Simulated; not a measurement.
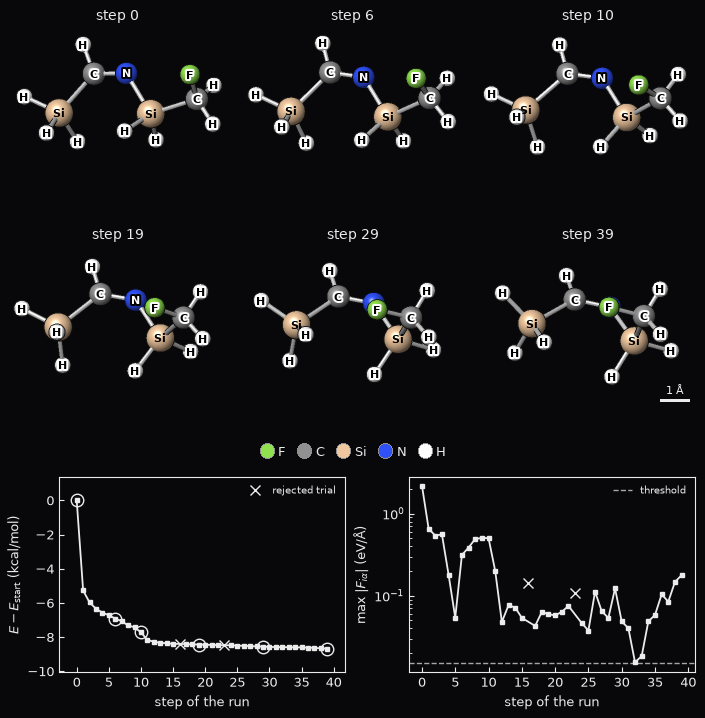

Frames of a relaxation of C2H8FNSi2, marked on the history of the run. The picture is a ball-and-stick view, seen from a free direction.

The run was meant to prepare an end point of a later path (torsion) calculation, from a guessed geometry; whether the relaxed structure still is that end point isn't judged here.

Method: RKS BHLYP-D4/def2-SVP.

The input:
```yaml
crystal:
  periodic: [false, false, false]
  atoms:
    - { symbol: F, position_ang: [-2.0632, -2.9929, 0.637] }
    - { symbol: C, position_ang: [-1.8908, -1.6905, 1.0986] }
    - { symbol: Si, position_ang: [-0.5977, -0.8723, 0.0986] }
    - { symbol: "N", position_ang: [-1.13117, -0.69239, -1.58057] }
    - { symbol: C, position_ang: [-0.45851, -0.22037, -2.51574] }
    - { symbol: Si, position_ang: [1.20462, 0.62272, -2.60802] }
    - { symbol: H, position_ang: [-1.5856, -1.7785, 2.1578] }
    - { symbol: H, position_ang: [-2.7959, -1.1273, 1.0349] }
    - { symbol: H, position_ang: [0.65162, -1.55332, 0.06281] }
    - { symbol: H, position_ang: [-0.38114, 0.56656, 0.53009] }
    - { symbol: H, position_ang: [-0.97295, -0.2468, -3.51863] }
    - { symbol: H, position_ang: [1.23143, 1.84707, -1.72723] }
    - { symbol: H, position_ang: [1.50886, 1.01501, -3.99521] }
    - { symbol: H, position_ang: [2.26813, -0.31543, -2.17246] }
basis:
  gaussian: { orbitals: def2-SVP }
hamiltonian:
  xc: { name: BHLYP }
  dispersion: d4
relax:
  f_tol: 0.015
  max_steps: 40
```

Run as
```bash
dft run input.yaml --threads 2 --pin off --max-ram 3072MiB --backend cpu --events-out ev --progress --plain --runs-dir out
```

Describe the path.

The relaxation stopped without meeting its thresholds, so the last structure isn't shown to be converged. It used up its limit of 40 steps. The energy falls by 8.67 kcal/mol in 37 accepted moves (39 points after the start). Largest force component: 2.2 eV/Å at the start, 0.18 eV/Å at the end. The line search rejected the trial steps at points 16, 23 of the run, counted from 0. The largest move after the best rigid fit is that of F1, 1.86 Å. By element the largest moves are F 1.86 Å, H 1.82 Å, N 1.25 Å, Si 0.92 Å, C 0.82 Å. Some distances before and after: Si3–H9 1.423 → 1.485 Å, C2–Si3 1.828 → 1.889 Å, C5–Si6 1.867 → 1.912 Å, Si3–H10 1.518 → 1.476 Å. Bond angles that change, for instance: N4–Si3–H9 106.8° → 113.8°, N4–Si3–H10 102.5° → 109.0°, C2–Si3–H9 114.9° → 109.1°. Among other motions, groups turn about Si3–N4 by about 90°, C5–Si6 by about 35°. From step 0 to 6: H10 moves most (0.45 Å), energy −6.91 kcal/mol. From step 6 to 10: H9 moves most (0.55 Å), energy −0.81 kcal/mol. From step 10 to 19: F1 moves most (0.52 Å), energy −0.71 kcal/mol. From step 19 to 29: H13 moves most (0.65 Å), energy −0.12 kcal/mol. From step 29 to 39: H13 moves most (0.48 Å), energy −0.12 kcal/mol.

| step | E − E(0), kcal/mol | largest force component, eV/Å | note |
| --- | --- | --- | --- |
| 0 | 0.00 | 2.1908 |  |
| 1 | -5.27 | 0.6558 |  |
| 2 | -5.97 | 0.5396 |  |
| 3 | -6.33 | 0.5588 |  |
| 4 | -6.56 | 0.1799 |  |
| 5 | -6.72 | 0.0541 |  |
| 6 | -6.91 | 0.3135 |  |
| 7 | -7.06 | 0.3860 |  |
| 8 | -7.32 | 0.4914 |  |
| 9 | -7.42 | 0.5053 |  |
| 10 | -7.72 | 0.5030 |  |
| 12 | -8.27 | 0.0480 |  |
| 13 | -8.32 | 0.0766 |  |
| 15 | -8.39 | 0.0539 |  |
| 16 | -8.38 | 0.1426 | rejected |
| 18 | -8.42 | 0.0635 |  |
| 19 | -8.43 | 0.0598 |  |
| 21 | -8.45 | 0.0637 |  |
| 22 | -8.46 | 0.0753 |  |
| 24 | -8.48 | 0.0464 |  |
| 25 | -8.50 | 0.0377 |  |
| 27 | -8.52 | 0.0647 |  |
| 28 | -8.54 | 0.0538 |  |
| 30 | -8.57 | 0.0487 |  |
| 31 | -8.58 | 0.0403 |  |
| 33 | -8.59 | 0.0184 |  |
| 34 | -8.59 | 0.0487 |  |
| 36 | -8.61 | 0.1040 |  |
| 37 | -8.62 | 0.0848 |  |
| 39 | -8.67 | 0.1782 |  |

Cost: the BHLYP-D4/def2-SVP relaxation behind this (14 atoms in its input) lasted 4.1 min of wall time on 2 threads of Intel Xeon Platinum 8259CL (Skylake/Cascade Lake), with a peak memory of 0.36 GiB. The host was shared, and the program was a development build.
